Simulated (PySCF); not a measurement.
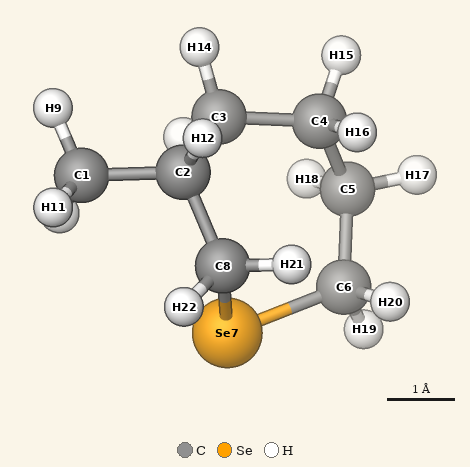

The structure (ball-and-stick view, seen at a tilt; atoms are numbered from 1 in the order of the input). Bond lengths as drawn: C–C 1.52 to 1.53 Å, C–H 1.10 to 1.11 Å and C–Se 1.95 Å.

# NMR shielding calculation, with input and output: C$_{7}$H$_{14}$Se

- system: C$_{7}$H$_{14}$Se
- method: GIAO PBE0/pcSseg-1 NMR shielding, non-relativistic, IEF-PCM chloroform (PySCF 2.14.0)

The geometry comes from this level: PBE0-D3(BJ)/def2-SVP. It belongs to a series of runs on one base structure; here: solvent chloroform. Figures and captions count atoms from 1; the log counts them from 0 in places.

Input file
```
{"job": {"kind": "nmr", "xc": "PBE0", "basis": "pcSseg-1", "solvent": "chloroform", "pop": true}, "charge": 0, "multiplicity": 1}
C     -2.454053     0.344053    -0.379257
C     -1.221346    -0.119180     0.386452
C     -0.300587     1.075116     0.662823
C      1.114825     0.778284     1.171099
C      2.195371     0.715466     0.088959
C      2.194904    -0.500589    -0.820991
Se     0.568426    -0.809486    -1.859670
C     -0.537448    -1.287324    -0.321328
H     -2.945252     1.189840     0.126264
H     -2.168510     0.679289    -1.390470
H     -3.194635    -0.463845    -0.485019
H     -1.554116    -0.520790     1.363267
H     -0.221820     1.671655    -0.262768
H     -0.821421     1.722671     1.387537
H      1.407113     1.580091     1.867785
H      1.126297    -0.147838     1.773826
H      3.185253     0.752325     0.579215
H      2.127628     1.627879    -0.528148
H      2.996818    -0.418176    -1.570490
H      2.381353    -1.425098    -0.250561
H      0.126245    -1.841849     0.358568
H     -1.286039    -2.005353    -0.688985
```

The first line tells a small driver script what to run in PySCF; the rest is the geometry in Å.

Launch command:
```bash
OMP_NUM_THREADS=1 python <driver script> task.json out
```

Log
```
coarse grid: 78200 points
cycle   1  E = -2675.7723771366  dE = -3.065e-01  |g| = 7.518e-01  |ddm| = 4.209e+00
cycle   2  E = -2675.7647501074  dE =  7.627e-03  |g| = 5.797e-01  |ddm| = 7.850e-01
cycle   3  E = -2675.8175803657  dE = -5.283e-02  |g| = 1.569e-01  |ddm| = 5.768e-01
cycle   4  E = -2675.8235180470  dE = -5.938e-03  |g| = 3.495e-02  |ddm| = 1.868e-01
cycle   5  E = -2675.8238015587  dE = -2.835e-04  |g| = 8.548e-03  |ddm| = 3.511e-02
cycle   6  E = -2675.8238192810  dE = -1.772e-05  |g| = 1.242e-03  |ddm| = 7.713e-03
cycle   7  E = -2675.8238195113  dE = -2.304e-07  |g| = 5.379e-04  |ddm| = 1.479e-03
final grid: 166744 points
cycle   8  E = -2675.8238245150  dE = -1.213e-07  |g| = 6.884e-04  |ddm| = 3.095e-03
cycle   9  E = -2675.8238244396  dE =  7.538e-08  |g| = 9.030e-04  |ddm| = 1.383e-03
cycle  10  E = -2675.8238246167  dE = -1.771e-07  |g| = 5.843e-05  |ddm| = 7.610e-04
cycle  11  E = -2675.8238246175  dE = -7.576e-10  |g| = 1.066e-05  |ddm| = 6.325e-05
```

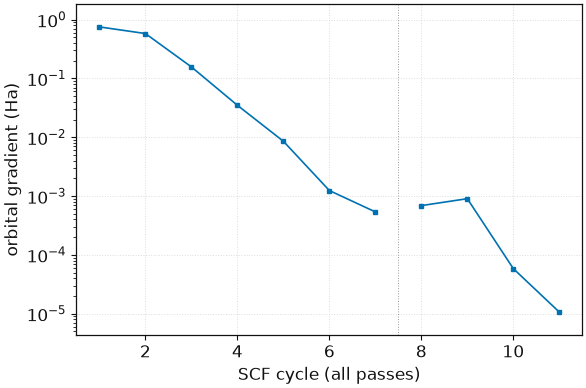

Convergence of the self-consistent field: orbital gradient against the SCF cycle. The dotted line marks the change from a coarse to the final integration grid. The first 7 cycles use a coarse grid, the final grid takes over at cycle 8, and the field converges after 11 cycles in all.

```
converged SCF energy = -2675.8238246175

GIAO shielding tensors (ppm)
atom      isotropic    diamagn.    paramagn.     s11        s22        s33       span
  0 C      161.679     246.434     -84.755    141.118    157.629    186.292     45.175
  1 C      149.466     244.144     -94.678    136.336    152.906    159.155     22.819
  2 C      147.536     247.249     -99.713    129.748    143.267    169.593     39.845
  3 C      157.375     245.301     -87.925    147.662    158.298    166.166     18.504
  4 C      147.272     244.448     -97.176    145.262    146.702    149.852      4.590
  5 C      147.082     245.755     -98.674    139.487    141.553    160.205     20.718
  6 Se    1729.740    2999.056   -1269.316   1441.858   1527.695   2219.668    777.810
  7 C      141.676     247.488    -105.811    122.306    141.478    161.246     38.939
  8 H       30.435      28.641       1.794     25.511     28.116     37.679     12.168
  9 H       30.252      29.646       0.606     25.491     30.811     34.453      8.962
 10 H       30.471      28.768       1.703     25.727     27.333     38.353     12.627
 11 H       29.448      31.331      -1.882     25.768     26.453     36.124     10.356
 12 H       29.922      31.413      -1.490     28.351     29.177     32.239      3.889
 13 H       29.626      31.202      -1.576     23.488     29.427     35.964     12.477
 14 H       29.577      29.299       0.278     22.888     28.408     37.436     14.549
 15 H       30.090      30.668      -0.578     27.025     28.190     35.056      8.030
 16 H       29.141      27.523       1.618     23.087     27.523     36.813     13.727
 17 H       29.863      29.138       0.724     25.862     28.032     35.694      9.832
 18 H       28.825      28.366       0.459     22.022     27.090     37.364     15.342
 19 H       28.970      29.253      -0.283     22.411     27.837     36.662     14.251
 20 H       28.635      31.132      -2.498     23.747     27.417     34.740     10.994
 21 H       28.773      30.783      -2.009     21.962     27.951     36.407     14.446
```

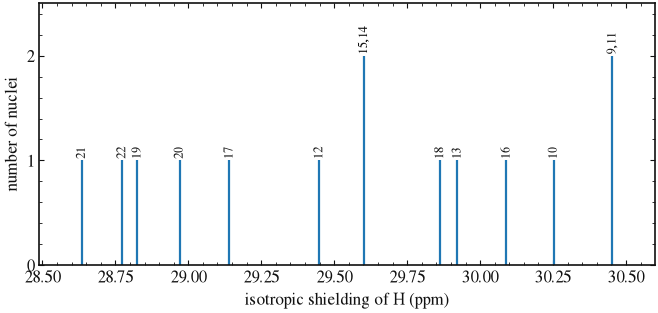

Isotropic shieldings of the hydrogen nuclei in this fixed geometry, labelled by atom number; shielding grows to the right, so chemical shift grows to the left. The least shielded is H21 (28.6 ppm), the most shielded H11 (30.5 ppm).

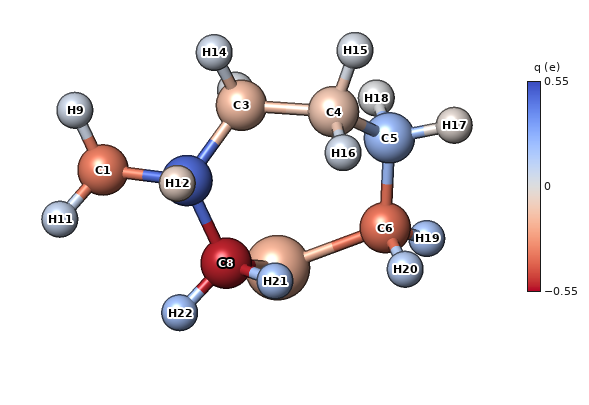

ESP-fitted charges, as the colour of each atom (ball-and-stick view, seen at a tilt; atoms are numbered from 1 in the order of the input). By element: C −0.52 to +0.46, Se −0.19 and H −0.06 to +0.20 e.

Key numbers

```tsv
quantity	value
outcome	converged
total energy	−2675.823825 hartree
HOMO	−6.05 eV
LUMO	0.74 eV
dipole moment	2.28 D
isotropic shielding, C	141.7 to 161.7 ppm
isotropic shielding, Se	1729.7 ppm
isotropic shielding, H	28.6 to 30.5 ppm
hardware	1 CPU thread, shared host
wall time	2 min
peak memory	1.3 GiB
```

Remarks

Spin–orbit coupling is left out, which matters for the heavy atoms.

Hardware used: one thread of AMD EPYC. The machine was shared with other jobs.
